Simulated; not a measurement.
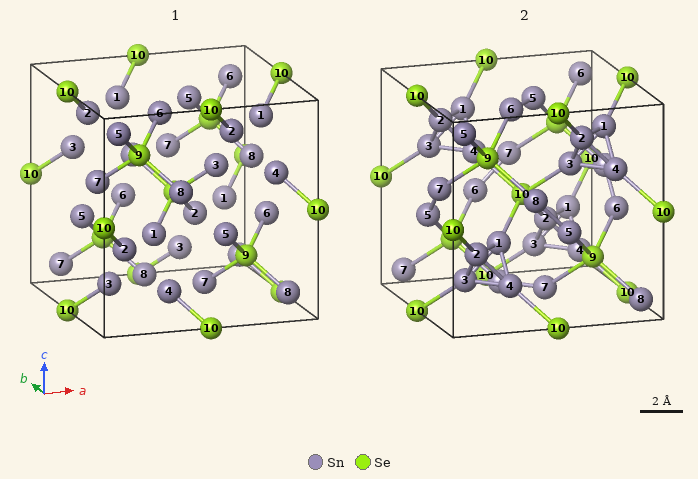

Two geometries of solid Sn₄Se (a generated structure, set up in Fd-3m) (coarse preliminary run), drawn at one scale. One is the start of a relaxation, the other its converged end. A ball-and-stick model of the conventional cell (4 times the calculation's cell), seen slightly off an axis. Lengths and directions refer to the drawn axes.

These are results of an electronic-structure code, DFT PBE, scalar-relativistic, plane waves, PAW, not measurements. Settings: plane-wave cutoff 420 eV; k-point mesh 4 × 4 × 4; occupations gaussian; smearing width 0.1 eV; no spin polarisation; cell and atoms relaxed; force threshold 0.04 eV/Å; at most 70 steps.

### Which of the two is the end point?

Structure 1 is the relaxed one. After 5 accepted moves (6 points after the start) the energy has fallen by 1815 meV per atom. The largest force component goes from 8.5 to 0.017 eV/Å. Pressure: 24.36 GPa at the start and −0.18 GPa at the end. At 1 point the geometry stayed and the basis and grid were re-selected for the new cell (energy shift of 0.2 meV per atom at most each time). The largest moves relative to the cell, 0.46 Å, are those of 8 atoms (Sn1, Sn2, Sn3, Sn4 and others). Sn8 goes along [−1 1 1]. Se stays in place. Cell: a = b = c 10.691 → 10.872 Å (+1.7 %). Volume +5.2 %. Among the contacts that change: Sn1–Sn2 2.416 → 3.215 Å, Sn1–Se10 3.150 → 2.739 Å. Near contacts open: Sn1–Sn2 (2.42 → 3.21 Å), Sn1–Sn3 (2.42 → 3.21 Å), Sn1–Sn4 (2.42 → 3.21 Å), Sn2–Sn3 (2.42 → 3.21 Å). The space group stays Fd-3m (No. 227). The run took 81 s on 1 thread of Intel(R) Xeon(R) Platinum 8375C CPU @ 2.90GHz (Ice Lake), on a shared host, peak memory 0.72 GiB.
